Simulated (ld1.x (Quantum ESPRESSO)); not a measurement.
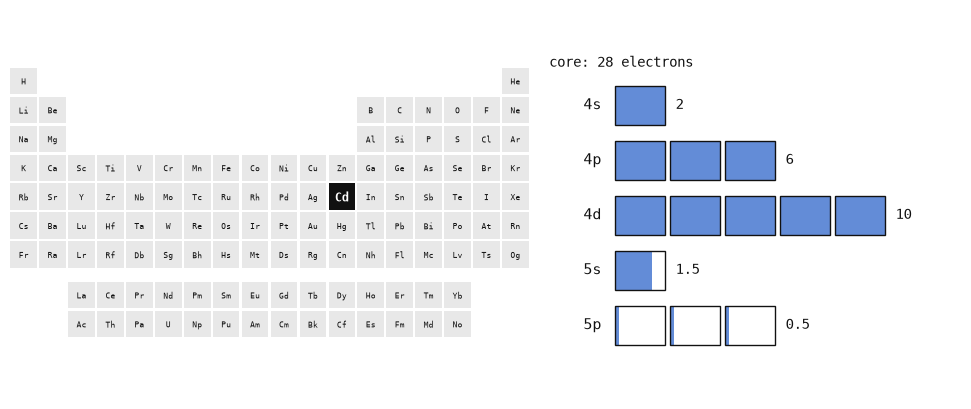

*Left, the place of cadmium in the periodic table; right, the valence shells of the reference configuration: a box for each of the 2l + 1 orbitals, shaded by the share of the shell that is filled, with the electron count at the right.*

Cd: pseudopotential generation

System: cadmium (Cd, Z = 48), core [Ar] 3d10, reference valence 4s2 4p6 4d10 5s1.5 5p0.5, valence charge 20.
Method: ultrasoft potential, LDA (PZ), fully relativistic, made with ld1.x (Quantum ESPRESSO) 7.5.

**Input**
```
 &input
   title='Cd', zed=48., rel=2, dft='PZ', iswitch=3,
   config='[Kr] 4d10 5s1.5 5p0.5', rel_dist='average',
   nld=5, rlderiv=1.75, eminld=-10.0, emaxld=5.0, deld=0.04
 /
 &inputp
   pseudotype=3, tm=.true., lloc=-1, rcloc=0.40,
   nlcc=.true., new_core_ps=.true., rcore=0.35,
   which_augfun='PSQ', rmatch_augfun=0.30,
   file_pseudopw='Cd.UPF', file_wfcaegen='ae.wfc', file_wfcncgen='nc.wfc', file_beta='beta', file_chi='chi', file_wfcusgen='us.wfc'
 /
6
4S  1  0   2.00   0.00  0.30  0.40  0.0
5S  2  0   1.50   0.00  0.30  0.40  0.0
4P  2  1   6.00   0.00  1.35  1.60  0.0
5P  3  1   0.50   0.00  1.35  1.60  0.0
4D  3  2  10.00   0.00  1.50  1.60  0.0
4D  3  2   0.00   2.75  1.50  1.60  0.0
 &test
   configts(1)='4s2 4p6 4d10 5s1.5 5p0.5'
 /
```

Command:
```bash
ld1.x < Cd.in > Cd.out
```

**The program's output**
```
     Program LD1 v.7.5
     --------------------------- All-electron run ----------------------------

     Cd
     dirac relativistic calculation

     atomic number is 48.00
     dft =PZ   lsd =0 sic =0 latt =0  beta=0.20 tr2=1.0E-14
     Exchange-correlation= PZ
                           (   1   1   0   0   0   0   0)
     mesh =1239 r(mesh) =  99.86297 a.u. xmin = -7.00 dx = 0.01250
     1 Ry =  13.60569312 eV, c = 137.03599908

     n l j   nl                  e(Ry)          e(Ha)          e(eV)
     Spin orbit split results
     1 0 0.5 1S 1( 2.00)     -1946.1185      -973.0593    -26478.2913
     2 0 0.5 2S 1( 2.00)      -288.9771      -144.4886     -3931.7339
     2 1 0.5 2P 1( 2.00)      -269.1841      -134.5921     -3662.4368
     2 1 1.5 2P 1( 4.00)      -255.0594      -127.5297     -3470.2595
     3 0 0.5 3S 1( 2.00)       -53.8859       -26.9430      -733.1551
     3 1 0.5 3P 1( 2.00)       -45.9438       -22.9719      -625.0973
     3 1 1.5 3P 1( 4.00)       -43.4213       -21.7106      -590.7767
     4 0 0.5 4S 1( 2.00)        -7.8488        -3.9244      -106.7888
     4 1 0.5 4P 1( 2.00)        -5.2949        -2.6475       -72.0413
     4 1 1.5 4P 1( 4.00)        -4.8612        -2.4306       -66.1399
     3 2 1.5 3D 1( 4.00)       -29.3113       -14.6557      -398.8012
     3 2 2.5 3D 1( 6.00)       -28.7982       -14.3991      -391.8192
     4 2 1.5 4D 1( 4.00)        -0.9781        -0.4891       -13.3081
     4 2 2.5 4D 1( 6.00)        -0.9263        -0.4632       -12.6033
     5 0 0.5 5S 1( 1.50)        -0.4875        -0.2437        -6.6323
     5 1 0.5 5P 1( 0.17)        -0.1465        -0.0732        -1.9927
     5 1 1.5 5P 1( 0.33)        -0.1309        -0.0654        -1.7807
     Averaged results
     1 0     1S 1( 2.00)     -1946.1185      -973.0593    -26478.2913
     2 0     2S 1( 2.00)      -288.9771      -144.4886     -3931.7339
     2 1     2P 1( 6.00)      -259.7676      -129.8838     -3534.3186
     3 0     3S 1( 2.00)       -53.8859       -26.9430      -733.1551
     3 1     3P 1( 6.00)       -44.2621       -22.1311      -602.2169
     4 0     4S 1( 2.00)        -7.8488        -3.9244      -106.7888
     4 1     4P 1( 6.00)        -5.0058        -2.5029       -68.1070
     3 2     3D 1(10.00)       -29.0034       -14.5017      -394.6120
     4 2     4D 1(10.00)        -0.9470        -0.4735       -12.8852
     5 0     5S 1( 1.50)        -0.4875        -0.2437        -6.6323
     5 1     5P 1( 0.50)        -0.1361        -0.0680        -1.8514

     final scf error:  8.3E-15 reached in  24 iterations

     Etot =  -11181.804884 Ry,   -5590.902442 Ha, -152136.205807 eV

     Ekin =   11722.589207 Ry,    5861.294604 Ha,  159493.951362 eV
     Encl =  -27136.468372 Ry,  -13568.234186 Ha, -369210.461107 eV
     Eh   =    4531.132708 Ry,    2265.566354 Ha,   61649.201121 eV
     Exc  =    -299.058427 Ry,    -149.529214 Ha,   -4068.897184 eV

     normalization and overlap integrals

     s(1S/1S) =  1.000000  <r> =   0.0304  <r2> =    0.0013  r(max) =   0.0198
     s(2S/2S) =  1.000000  <r> =   0.1314  <r2> =    0.0204  r(max) =   0.1112
     s(2P/2P) =  1.000000  <r> =   0.1113  <r2> =    0.0152  r(max) =   0.0866
     s(2P/2P) =  1.000000  <r> =   0.1164  <r2> =    0.0165  r(max) =   0.0899
     s(3S/3S) =  1.000000  <r> =   0.3587  <r2> =    0.1473  r(max) =   0.3259
     s(3P/3P) =  1.000000  <r> =   0.3499  <r2> =    0.1424  r(max) =   0.3100
     s(3P/3P) =  1.000000  <r> =   0.3609  <r2> =    0.1513  r(max) =   0.3218
     s(4S/4S) =  1.000000  <r> =   0.8785  <r2> =    0.8755  r(max) =   0.7916
     s(4P/4P) =  1.000000  <r> =   0.9383  <r2> =    1.0100  r(max) =   0.8322
     s(4P/4P) =  1.000000  <r> =   0.9701  <r2> =    1.0799  r(max) =   0.8533
     s(3D/3D) =  1.000000  <r> =   0.3329  <r2> =    0.1320  r(max) =   0.2635
     s(3D/3D) =  1.000000  <r> =   0.3364  <r2> =    0.1347  r(max) =   0.2668
     s(4D/4D) =  1.000000  <r> =   1.2755  <r2> =    1.9842  r(max) =   0.9790
     s(4D/4D) =  1.000000  <r> =   1.2964  <r2> =    2.0535  r(max) =   0.9913
     s(5S/5S) =  1.000000  <r> =   2.8270  <r2> =    9.2373  r(max) =   2.2906
     s(5P/5P) =  1.000000  <r> =   4.0903  <r2> =   20.0108  r(max) =   3.0919
     s(5P/5P) =  1.000000  <r> =   4.3003  <r2> =   22.1242  r(max) =   3.2505

     ------------------------ End of All-electron run ------------------------

     --------------------- Generating US pseudopotential ---------------------

      Generating local potential from pseudized AE potential:
      Matching radius rcloc =   0.4000

      Local pseudo, rcloc= 0.398 Estimated cut-off energy=   150.30 Ry

      Computing core charge for nlcc:

       r > 0.35 : true rho core
      Core charge pseudized with two Bessel functions
      Integrated core pseudo-charge :  21.06

     Fully relativistic calculation: |psi|^2

     Wfc 4S LC norm =  0.99951809 SC norm =  0.00048159 missing  0.00000032

     Wfc 5S LC norm =  0.99995188 SC norm =  0.00004420 missing  0.00000393

     Wfc 4P LC norm =  0.99957748 SC norm =  0.00042223 missing  0.00000028

     Wfc 4P LC norm =  0.99960073 SC norm =  0.00039811 missing  0.00000116

     Wfc 5P LC norm =  0.99997830 SC norm =  0.00002009 missing  0.00000161

     Wfc 5P LC norm =  0.99998056 SC norm =  0.00001509 missing  0.00000435

     Wfc 4D LC norm =  0.99975488 SC norm =  0.00024506 missing  0.00000006

     Wfc 4D LC norm =  0.99976144 SC norm =  0.00023151 missing  0.00000705
      Wfc-us  4S rcutus= 0.398  Estimated cut-off energy=   436.67 Ry
      l=   0 integral=    0.000056869 r(ikk)     0.451039206

 %%%%%%%%%%%%%%%%%%%%%%%%%%%%%%%%%%%%%%%%%%%%%%%%%%%%%%%%%%%%%%%%%%%%%%%%%%%%%%
     Error in routine compute_chi (1):
     chi too large beyond r_c
 %%%%%%%%%%%%%%%%%%%%%%%%%%%%%%%%%%%%%%%%%%%%%%%%%%%%%%%%%%%%%%%%%%%%%%%%%%%%%%

     stopping ...
```

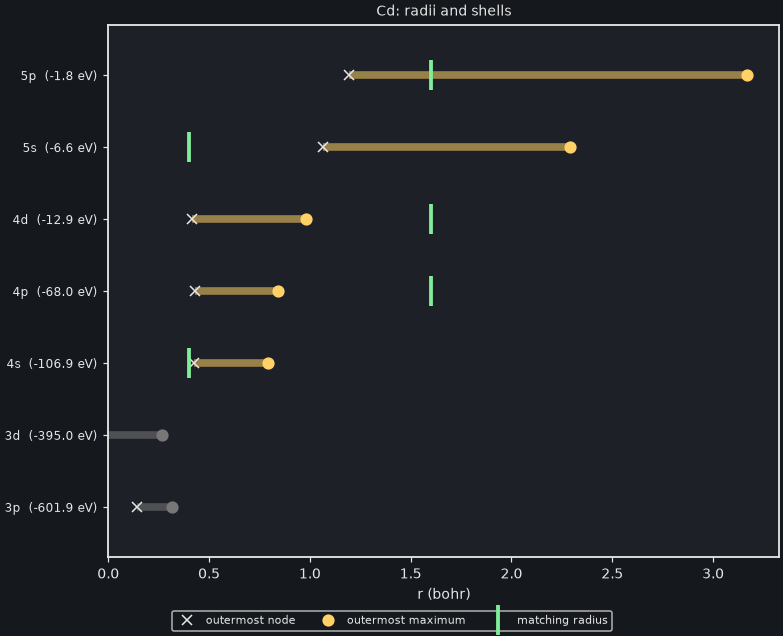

*Outer shells of the all-electron reference atom: each bar runs from the outermost node (or the nucleus) to the outermost maximum of u(r); the tick is the radius chosen for the pseudo-wave. Shells without a tick have no pseudo-wave of their own. Levels, nodes and maxima are from ld1.x, scalar-relativistic.*

- Radii against the shells: 4s: 0.40 bohr, inside the outermost node; 4p: 1.60 bohr, outside the maximum; 4d: 1.60 bohr, outside the maximum; 5s: 0.40 bohr, inside the outermost node; 5p: 1.60 bohr, between node and maximum.

**Outcome**

- outcome: ended with an error
- hardware: 1 CPU thread, shared host

**Diagnosis**

The generator stopped with the message “compute_chi: chi too large beyond r_c”. In words: the function χ = (ε − T − V_loc)φ does not vanish beyond the cutoff radius. The 4s radius (0.400 bohr) lies inside the outermost all-electron node (0.426 bohr).

Timing: the calculation behind this lasted 0.12 s of wall time on one thread (processor not recorded).
